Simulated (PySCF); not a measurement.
# C4H12BNSi: what the fields show

```yaml
atoms:
  - { symbol: B, position_ang: [2.9834, 0.0787, -1.0033] }
  - { symbol: Si, position_ang: [1.9054, 0.3015, 0.6082] }
  - { symbol: N, position_ang: [0.2295, 0.0559, 0.3057] }
  - { symbol: C, position_ang: [-0.8294, 0.4702, 1.1904] }
  - { symbol: C, position_ang: [-2.0858, 0.5060, 0.3049] }
  - { symbol: C, position_ang: [-1.7369, -0.3984, -0.8904] }
  - { symbol: C, position_ang: [-0.3492, -0.9542, -0.5430] }
  - { symbol: H, position_ang: [2.5989, -0.3906, -2.0027] }
  - { symbol: H, position_ang: [4.0995, 0.4277, -0.9898] }
  - { symbol: H, position_ang: [1.9101, 1.6587, 1.1954] }
  - { symbol: H, position_ang: [2.3998, -0.5523, 1.7302] }
  - { symbol: H, position_ang: [-0.9628, -0.2557, 2.0067] }
  - { symbol: H, position_ang: [-0.5903, 1.4357, 1.6339] }
  - { symbol: H, position_ang: [-2.2870, 1.5226, -0.0293] }
  - { symbol: H, position_ang: [-2.9601, 0.1474, 0.8455] }
  - { symbol: H, position_ang: [-1.6847, 0.1863, -1.8082] }
  - { symbol: H, position_ang: [-2.4649, -1.1955, -1.0325] }
  - { symbol: H, position_ang: [-0.4562, -1.9080, -0.0019] }
  - { symbol: H, position_ang: [0.2710, -1.1267, -1.4212] }
```

Geometry: GFN2-xTB.

These are results of PBE0/pcSseg-1, SCF density, gas phase, non-relativistic (PySCF), not measurements.

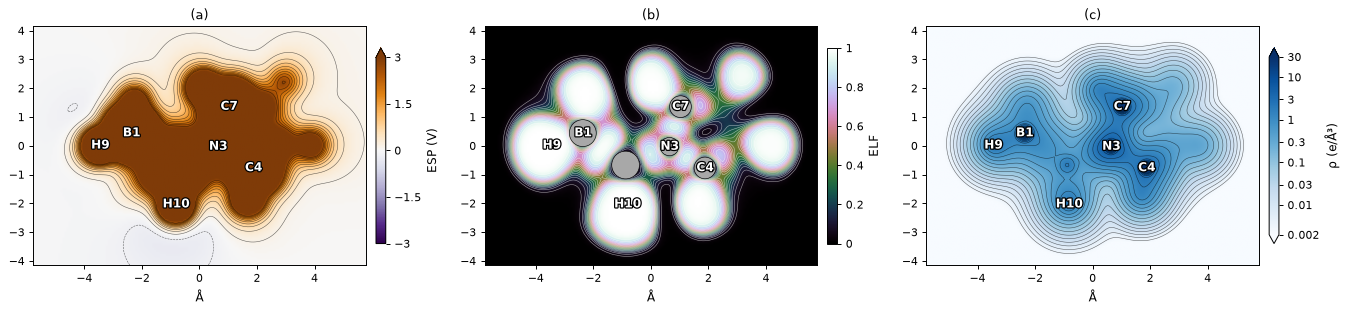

Figure 1. (a) molecular electrostatic potential; (b) ELF; (c) electron density on the plane of atoms C4, N3 and C7. Grey discs cover the atomic cores in the ELF map.

### Read the bonding off the picture.

- Atoms in the plane: B, N, C and H.
- C–N (1.44 Å): ρ is about 1.9 e/Å³ halfway; the ELF peaks at about 0.90 between the atoms (a covalent bond).
- B–H (1.17 Å): ρ at the midpoint is about 1.3 e/Å³; the ELF climbs to about 1 towards the hydrogen, as it does in any bond to H; an ordinary covalent bond to hydrogen.
- The potential has no marked negative region in this plane.

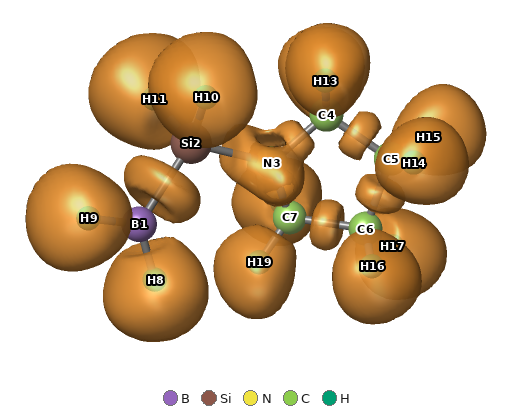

Figure 2. Isosurface of the ELF at 0.75 (orange), seen at a tilt. Only the valence region is drawn (cores and ρ < 0.01 e/Å³ removed).

### Identify the bonds, lone pairs and shells in this picture.

The surface consists of one region between bonded B–Si atoms (shared pairs), three regions between bonded C–C atoms (shared pairs), twelve regions around hydrogen nuclei and one region on N in which the atom's valence shell and bonds are merged. Profiles from the grid: C–C (1.53 Å): the ELF peaks at about 0.95 between the atoms, as expected for a covalent bond.

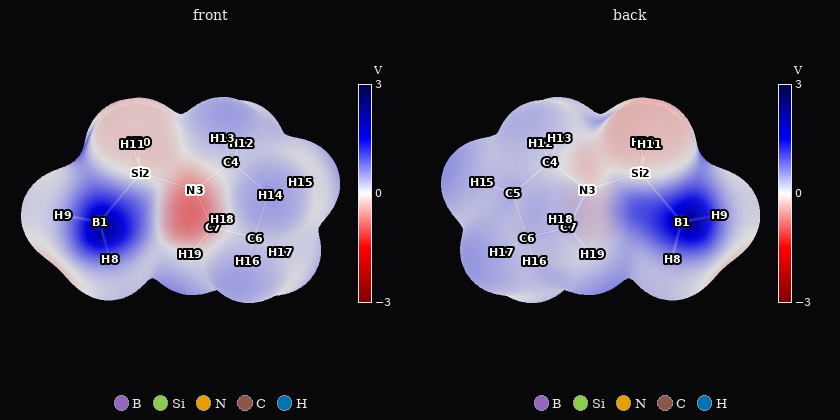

Figure 3. The molecular electrostatic potential painted on the density surface at 0.002 e/bohr³, seen from the front and from behind; the colour scale runs from red (negative) to blue (positive).

### Describe the electrostatic potential map.

The most negative region (about −0.8 V, or −18 kcal/mol for a unit charge) lies over N3, the most positive (about +2.0 V, or +46 kcal/mol for a unit charge) over B1.

### What dipole moment does the calculation give?

Its dipole moment is 0.85 D.

Run time: the PBE0/pcSseg-1 NMR shielding run behind this (19 atoms in its input) took 72 s (wall time) on one thread of Arm Neoverse N1, with a peak memory of 0.84 GiB. The host was shared with other jobs.
